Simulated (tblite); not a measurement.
Geometry relaxation, with input and output: C₃H₆B₂F₂Si (part 1 of 2)

System: C₃H₆B₂F₂Si, SMILES B[SiH2]CC#CB(F)F.
Method: GFN2-xTB geometry optimisation, gas phase (tblite 0.8.0).

It belongs to a series of runs on one base structure; here: H on Si replaced by BH2.

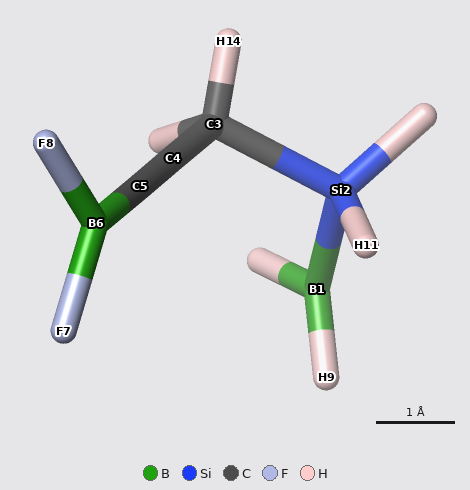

Figure 1. The starting structure (stick view, seen at a tilt; atoms are numbered from 1 in the order of the input).

### Results in brief

- outcome: converged
- total energy: −630.0348 eV
- hardware: 1 CPU thread, shared host
- wall time: 1 s
- peak memory: 0.18 GiB

### The input
```
{"job": {"kind": "relax", "xc": "GFN2-xTB", "basis": "xTB"}, "charge": 0, "multiplicity": 1}
B     -2.714200     0.989900    -0.262600
Si    -1.648300    -0.345400     0.626600
C     -0.380800    -0.962000    -0.620500
C      0.943100    -0.475800    -0.262200
C      2.048000    -0.074100     0.052400
B      3.454600     0.454300     0.420100
F      3.749300     1.882000     0.375800
F      4.539500    -0.501100     0.217100
H     -2.617100     2.100800     0.156400
H     -2.974100     0.758900    -1.391100
H     -0.848000     0.286800     1.695000
H     -2.454700    -1.442800     1.192000
H     -0.699400    -0.626800    -1.622800
H     -0.398500    -2.045200    -0.598400
```

The first line tells a small driver script what to run in tblite; the rest is the geometry in Å.

Run as:
```bash
OMP_NUM_THREADS=1 python <driver script> task.json out
```

### What the program printed
```
step      E/eV     max force
  0    -628.86179    3.629
  1    -629.31984    2.611
  2    -629.07571    7.945
  3    -629.72660    2.351
  4    -629.78280    0.441
  5    -629.83328    0.932
  6    -629.85720    0.732
  7    -629.87956    0.307
  8    -629.88934    0.302
  9    -629.90452    0.480
 10    -629.91362    0.366
 11    -629.92045    0.175
 12    -629.92426    0.153
 13    -629.92732    0.191
 14    -629.93004    0.170
 15    -629.93213    0.103
 16    -629.93390    0.135
 17    -629.93591    0.128
 18    -629.93807    0.137
 19    -629.94005    0.120
 20    -629.94179    0.131
 21    -629.94350    0.164
 22    -629.94524    0.131
 23    -629.94668    0.103
 24    -629.94767    0.088
 25    -629.94849    0.101
 26    -629.94941    0.113
 27    -629.95032    0.097
 28    -629.95103    0.069
 29    -629.95158    0.066
 30    -629.95212    0.080
 31    -629.95267    0.071
 32    -629.95310    0.053
 33    -629.95339    0.052
 34    -629.95370    0.061
 35    -629.95418    0.074
 36    -629.95488    0.084
 37    -629.95566    0.064
 38    -629.95626    0.058
 39    -629.95669    0.049
 40    -629.95712    0.066
 41    -629.95761    0.067
 42    -629.95805    0.067
 43    -629.95844    0.064
 44    -629.95888    0.067
 45    -629.95945    0.090
 46    -629.96006    0.083
 47    -629.96051    0.047
 48    -629.96074    0.043
 49    -629.96093    0.044
 50    -629.96123    0.070
 51    -629.96163    0.086
 52    -629.96203    0.076
 53    -629.96234    0.048
 54    -629.96260    0.053
 55    -629.96295    0.067
 56    -629.96352    0.072
 57    -629.96426    0.075
 58    -629.96495    0.058
 59    -629.96558    0.069
 60    -629.96631    0.097
 61    -629.96727    0.141
 62    -629.96911    0.140
 63    -629.97392    0.310
 64    -629.97133    0.448
 65    -629.97837    0.200
 66    -629.97959    0.199
 67    -629.98187    0.154
 68    -629.98858    0.093
 69    -629.98630    0.471
 70    -629.99052    0.087
 71    -629.99107    0.082
 72    -629.99322    0.259
 73    -629.99471    0.169
 74    -629.99766    0.110
 75    -629.99924    0.112
 76    -630.00076    0.152
 77    -630.00203    0.131
 78    -630.00368    0.103
 79    -630.00441    0.116
 80    -630.00331    0.241
 81    -630.00528    0.077
 82    -630.00569    0.064
 83    -630.00690    0.127
 84    -630.00843    0.155
 85    -630.00964    0.127
 86    -630.01108    0.120
 87    -630.01230    0.103
 88    -630.00977    0.370
 89    -630.01382    0.096
 90    -630.01448    0.057
 91    -630.01507    0.257
 92    -630.01612    0.059
 93    -630.01654    0.051
 94    -630.01775    0.214
 95    -630.01864    0.050
 96    -630.01925    0.067
 97    -630.01938    0.252
 98    -630.02092    0.068
 99    -630.02144    0.046
100    -630.02160    0.144
101    -630.02214    0.029
102    -630.02225    0.031
103    -630.02250    0.042
104    -630.02269    0.041
105    -630.02306    0.058
106    -630.02327    0.123
107    -630.02343    0.032
108    -630.02350    0.025
109    -630.02356    0.019
110    -630.02362    0.018
111    -630.02377    0.040
112    -630.02396    0.057
113    -630.02426    0.066
114    -630.02458    0.055
115    -630.02483    0.036
116    -630.02497    0.036
117    -630.02509    0.026
118    -630.02527    0.031
119    -630.02548    0.029
120    -630.02570    0.028
121    -630.02592    0.031
122    -630.02613    0.038
123    -630.02634    0.035
124    -630.02660    0.040
125    -630.02691    0.047
126    -630.02733    0.052
127    -630.02770    0.046
128    -630.02801    0.033
129    -630.02821    0.030
130    -630.02839    0.034
131    -630.02864    0.039
132    -630.02901    0.041
133    -630.02942    0.051
134    -630.02962    0.031
135    -630.02967    0.095
136    -630.02982    0.047
137    -630.02990    0.024
138    -630.03013    0.033
139    -630.03046    0.059
140    -630.03086    0.082
141    -630.03118    0.069
142    -630.03145    0.048
143    -630.03170    0.032
144    -630.03207    0.046
145    -630.03252    0.058
146    -630.03286    0.104
147    -630.03324    0.052
148    -630.03351    0.064
149    -630.03381    0.054
150    -630.03400    0.058
151    -630.03434    0.045
152    -630.03455    0.035
153    -630.03468    0.025
154    -630.03474    0.019
155    -630.03460    0.086
156    -630.03482    0.011
157    -630.03484    0.009
```

### Trajectory as extended XYZ (Å, eV, eV/Å), 16 of the 158 frames kept, from step=0 to step=157
```
14
Properties=species:S:1:pos:R:3:forces:R:3 step=0 energy=-628.86179
B    -2.7142    0.9899   -0.2626    0.6410   0.6740  -0.5630
Si   -1.6483   -0.3454    0.6266   -0.8040   0.5180   1.3690
C    -0.3808   -0.9620   -0.6205    1.0880   0.0680  -0.4910
C     0.9431   -0.4758   -0.2622   -0.1940  -0.1480  -0.2870
C     2.0480   -0.0741    0.0524    0.5650   0.4480   0.5570
B     3.4546    0.4543    0.4201    1.1950   0.2830  -2.0870
F     3.7493    1.8820    0.3758   -0.3940  -3.5840   0.4110
F     4.5395   -0.5011    0.2171   -2.1540   2.5890   0.8790
H    -2.6171    2.1008    0.1564   -0.5180  -0.4210  -0.3710
H    -2.9741    0.7589   -1.3911   -0.4160   0.3880   0.2690
H    -0.8480    0.2868    1.6950   -0.0150  -0.2880   0.1480
H    -2.4547   -1.4428    1.1920    0.2600  -0.1860   0.0380
H    -0.6994   -0.6268   -1.6228    0.4880  -0.1270   0.3190
H    -0.3985   -2.0452   -0.5984    0.2570  -0.2150  -0.1890
14
Properties=species:S:1:pos:R:3:forces:R:3 step=10 energy=-629.91362
B    -2.6234    1.0515   -0.3303   -0.1120   0.0030   0.0720
Si   -1.6541   -0.3053    0.6954   -0.0160   0.1030  -0.1070
C    -0.3653   -0.9862   -0.5952    0.2760   0.0500   0.0130
C     0.9398   -0.4976   -0.2821    0.3320   0.0990   0.1170
C     2.0270   -0.0519    0.0201   -0.0480  -0.1050  -0.1300
B     3.4335    0.4339    0.2589   -0.0780  -0.0130  -0.0200
F     3.7365    1.7154    0.4171   -0.0210  -0.1000  -0.0080
F     4.4835   -0.3764    0.2976   -0.1320   0.0840   0.0300
H    -2.7285    2.1388    0.0813   -0.0210   0.0720  -0.0390
H    -3.0754    0.8399   -1.3902    0.0050  -0.0150   0.0450
H    -0.8400    0.2158    1.8082   -0.0560  -0.1220   0.0520
H    -2.3890   -1.4798    1.2076    0.0500   0.0470  -0.0250
H    -0.6129   -0.6239   -1.5945   -0.0950  -0.0980   0.0010
H    -0.3325   -2.0747   -0.6161   -0.0860  -0.0060  -0.0010
14
Properties=species:S:1:pos:R:3:forces:R:3 step=21 energy=-629.94350
B    -2.6522    1.0888   -0.3111    0.0280  -0.0080   0.0010
Si   -1.6418   -0.2618    0.6780    0.1290  -0.0950  -0.0340
C    -0.3400   -0.9885   -0.5954   -0.0340   0.0200   0.0370
C     0.9772   -0.5169   -0.3167   -0.0580   0.0210   0.0290
C     2.0667   -0.0671   -0.0408    0.0460  -0.0090  -0.0430
B     3.4519    0.4372    0.2457   -0.0080  -0.0090   0.0360
F     3.7367    1.7187    0.4218   -0.0290  -0.0050  -0.0300
F     4.5027   -0.3612    0.3496   -0.0070  -0.0070   0.0080
H    -2.7718    2.1896    0.0618   -0.0100   0.0000   0.0070
H    -3.1196    0.8272   -1.3520   -0.0510   0.0240   0.0090
H    -0.8663    0.1407    1.8618    0.0150   0.0290  -0.0140
H    -2.3744   -1.4557    1.1465   -0.0620   0.0120  -0.0530
H    -0.6150   -0.6717   -1.6049    0.0120  -0.0560   0.0500
H    -0.3548   -2.0800   -0.5665    0.0290   0.0830  -0.0010
14
Properties=species:S:1:pos:R:3:forces:R:3 step=31 energy=-629.95267
B    -2.6549    1.1023   -0.3001    0.0000   0.0150   0.0060
Si   -1.6277   -0.2508    0.6653    0.0350  -0.0620  -0.0010
C    -0.3261   -0.9904   -0.5882   -0.0540  -0.0060   0.0140
C     0.9872   -0.5030   -0.3295   -0.0150  -0.0220  -0.0170
C     2.0953   -0.0860   -0.0820    0.0060   0.0210   0.0110
B     3.4651    0.4316    0.2385    0.0190   0.0150   0.0370
F     3.7222    1.7205    0.4028    0.0240   0.0020  -0.0280
F     4.5175   -0.3542    0.3985    0.0070   0.0120   0.0030
H    -2.7816    2.1992    0.0781    0.0050   0.0330   0.0160
H    -3.1765    0.8308   -1.3116   -0.0270   0.0180  -0.0180
H    -0.8615    0.1232    1.8664   -0.0280  -0.0170  -0.0340
H    -2.4225   -1.4314    1.0681    0.0040   0.0120   0.0160
H    -0.6136   -0.7138   -1.6038    0.0140  -0.0180  -0.0050
H    -0.3236   -2.0784   -0.5246    0.0100  -0.0040   0.0000
14
Properties=species:S:1:pos:R:3:forces:R:3 step=42 energy=-629.95805
B    -2.6620    1.1245   -0.2923    0.0050  -0.0100   0.0130
Si   -1.6351   -0.2659    0.6290   -0.0020  -0.0040   0.0390
C    -0.3107   -1.0159   -0.5927   -0.0250   0.0040   0.0200
C     0.9954   -0.5028   -0.3299    0.0010  -0.0180  -0.0080
C     2.0986   -0.0770   -0.0708   -0.0200   0.0150  -0.0220
B     3.4723    0.4453    0.2399   -0.0250  -0.0030   0.0400
F     3.7452    1.7374    0.3437   -0.0030  -0.0130  -0.0340
F     4.5152   -0.3421    0.4508   -0.0220   0.0120  -0.0050
H    -2.7572    2.2146    0.1171    0.0230   0.0060   0.0160
H    -3.2422    0.8895   -1.2811    0.0060  -0.0040  -0.0160
H    -0.8772    0.0948    1.8394   -0.0150  -0.0100  -0.0170
H    -2.4610   -1.4243    1.0442    0.0460   0.0190  -0.0450
H    -0.5939   -0.7766   -1.6191    0.0330   0.0080   0.0020
H    -0.2879   -2.1020   -0.5002   -0.0030   0.0000   0.0170
14
Properties=species:S:1:pos:R:3:forces:R:3 step=52 energy=-629.96203
B    -2.6540    1.1502   -0.2794    0.0060  -0.0190   0.0210
Si   -1.6378   -0.2728    0.5973   -0.0140  -0.0180   0.0730
C    -0.3009   -1.0423   -0.5904    0.0010   0.0030   0.0040
C     0.9967   -0.5145   -0.3228    0.0050   0.0160  -0.0160
C     2.0861   -0.0542   -0.0664    0.0060  -0.0210  -0.0080
B     3.4610    0.4644    0.2380   -0.0110   0.0050   0.0130
F     3.7584    1.7544    0.2526    0.0110   0.0100  -0.0180
F     4.4833   -0.3279    0.5190   -0.0070   0.0130   0.0090
H    -2.7097    2.2293    0.1630    0.0130   0.0310  -0.0030
H    -3.2806    0.9466   -1.2454    0.0070   0.0010  -0.0370
H    -0.8965    0.0634    1.8243   -0.0100  -0.0150   0.0070
H    -2.4690   -1.4391    0.9728    0.0010   0.0160  -0.0130
H    -0.5622   -0.8342   -1.6286   -0.0110  -0.0130  -0.0070
H    -0.2754   -2.1236   -0.4563    0.0020  -0.0090  -0.0250
14
Properties=species:S:1:pos:R:3:forces:R:3 step=63 energy=-629.97392
B    -2.5635    1.1909   -0.2276    0.0820   0.0530  -0.0450
Si   -1.6620   -0.3432    0.5943   -0.0570   0.0580   0.0620
C    -0.3070   -1.0927   -0.5868    0.0750   0.0090   0.0290
C     0.9696   -0.5092   -0.3326   -0.0090   0.0670  -0.0200
C     2.0354   -0.0003   -0.0644    0.0560  -0.0910  -0.0230
B     3.4131    0.5264    0.2174    0.1140   0.1700  -0.0050
F     3.7752    1.7749   -0.0743   -0.0250  -0.2970   0.0840
F     4.3743   -0.2088    0.7674   -0.1910   0.1820  -0.1030
H    -2.5024    2.2665    0.2273    0.0140  -0.0260   0.0460
H    -3.1941    1.0943   -1.2075   -0.0140  -0.0660  -0.0200
H    -0.9732   -0.0941    1.8759   -0.0270  -0.0820  -0.0530
H    -2.5436   -1.5069    0.8324   -0.0060   0.0190   0.0270
H    -0.5953   -0.9315   -1.6271    0.0410   0.0120   0.0350
H    -0.2275   -2.1667   -0.4165   -0.0540  -0.0090  -0.0150
14
Properties=species:S:1:pos:R:3:forces:R:3 step=73 energy=-629.99471
B    -2.4345    1.2143   -0.2087   -0.0350  -0.0190   0.0630
Si   -1.6928   -0.3930    0.6209   -0.0180   0.0140   0.0480
C    -0.3316   -1.1011   -0.5735    0.0810  -0.0320  -0.0070
C     0.9349   -0.4882   -0.3482    0.0760   0.0130   0.0330
C     2.0134    0.0075   -0.1058   -0.0520  -0.0010  -0.0040
B     3.3691    0.5828    0.1839    0.0350  -0.0330   0.0100
F     3.7844    1.7403   -0.3118    0.0020  -0.0720   0.0510
F     4.2577   -0.0346    0.9530   -0.0880   0.1130  -0.0890
H    -2.3145    2.2729    0.2704    0.0100   0.0230  -0.0260
H    -3.0435    1.1447   -1.2055    0.0140   0.0320  -0.0130
H    -1.0468   -0.2950    1.9411    0.0070   0.0030  -0.0260
H    -2.6285   -1.5283    0.7668   -0.0170   0.0110  -0.0290
H    -0.6385   -0.9522   -1.6094    0.0030   0.0020   0.0030
H    -0.2296   -2.1705   -0.3955   -0.0190  -0.0550  -0.0140
```

Hardware: one thread of Arm Neoverse V1. The machine was shared with other jobs.
